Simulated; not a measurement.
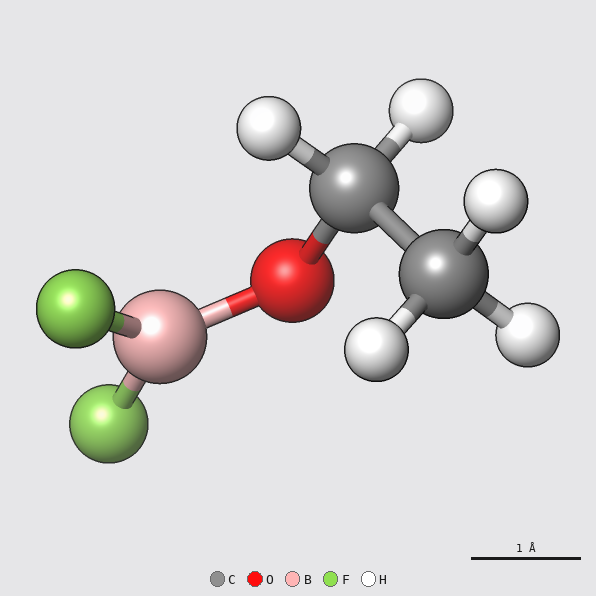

The structure as it stands in the input.

The calculation was set up as follows.

```yaml
crystal:
  periodic: [false, false, false]
  atoms:
    - {symbol: C, position_ang: [0.351871, -0.942257, 1.033456]}
    - {symbol: C, position_ang: [-0.210834, -0.693582, -0.343990]}
    - {symbol: O, position_ang: [-0.902156, 0.552859, -0.392645]}
    - {symbol: B, position_ang: [-0.296593, 1.682575, -0.775424]}
    - {symbol: F, position_ang: [0.974423, 1.723983, -1.162381]}
    - {symbol: F, position_ang: [-0.976610, 2.814971, -0.778829]}
    - {symbol: H, position_ang: [0.823282, -1.926980, 1.072846]}
    - {symbol: H, position_ang: [-0.438928, -0.908028, 1.785014]}
    - {symbol: H, position_ang: [1.106674, -0.194817, 1.288059]}
    - {symbol: H, position_ang: [-0.946765, -1.455566, -0.607401]}
    - {symbol: H, position_ang: [0.580935, -0.710156, -1.098004]}
basis:
  gaussian: {orbitals: def2-SVP}
hamiltonian: {xc: {name: revPBE}}
md: {timestep: 0.5 fs, n_steps: 20, ensemble: nvt_nose_hoover, temperature: 500, initial_velocities: maxwell_boltzmann, seed: 499}
```

Command:

```sh
dft run in.yaml --threads 4 --pin off --events-out ev --progress --plain --max-ram 10444MiB
```

What the program printed (its end):

```
mean field -10305.65257896 eV, -378.7257468545 hartree, gradient 1.9e-5 eV, S^2 0.000000; 1 other end points of the search recorded, 0 dependent functions left out
the calculation of the forces begins
reference -10305.65262122 eV, -378.7257484077 hartree; 24, 24 occupied and 85, 85 virtual orbitals, 1199 factors
md step    20: t =    10.00 fs  T =   253.1 K  F+E_penalty+E_count = -10305.65257896 eV  E_kin = 0.294461 eV  conserved = -10305.35906665 eV  (30 SCF iters)
Total energy: -10305.65262122 eV, -378.7257484077 hartree
Atom 0 at     0.376125    -0.969425     1.070393 Å, force     0.041427     0.595184    -3.432040 eV/Å
Atom 1 at    -0.172893    -0.699817    -0.364918 Å, force     0.284165     0.681510     0.581342 eV/Å
Atom 2 at    -0.921855     0.553069    -0.381207 Å, force    -0.071795     0.181752    -0.202975 eV/Å
Atom 3 at    -0.315256     1.707398    -0.807418 Å, force    -0.408541    -0.339360     0.710457 eV/Å
Atom 4 at     0.988401     1.665697    -1.156811 Å, force    -0.205291     0.597702    -0.208642 eV/Å
Atom 5 at    -1.006385     2.877810    -0.776685 Å, force     0.649269    -0.824666    -0.213886 eV/Å
Atom 6 at     0.817071    -1.932654     1.092702 Å, force     0.612465    -1.619470     0.296639 eV/Å
Atom 7 at    -0.473583    -0.875107     1.646703 Å, force    -2.177021    -0.015709     2.263537 eV/Å
Atom 8 at     1.094898    -0.230543     1.320148 Å, force     1.149281     1.149751     0.526249 eV/Å
Atom 9 at    -0.844764    -1.515365    -0.662999 Å, force    -0.430278    -0.111077    -0.106710 eV/Å
Atom 10 at     0.601030    -0.599212    -1.130648 Å, force     0.556318    -0.295617    -0.213970 eV/Å
Dipole moment:     0.148659    -0.438994     0.052210 e Å
```

The calculation finished and met its thresholds.

Cost: a run of the calculation behind this (11 atoms in its input) took 36 s of wall time on 4 threads of Arm Neoverse N1. The host was shared, and the program was a development build.
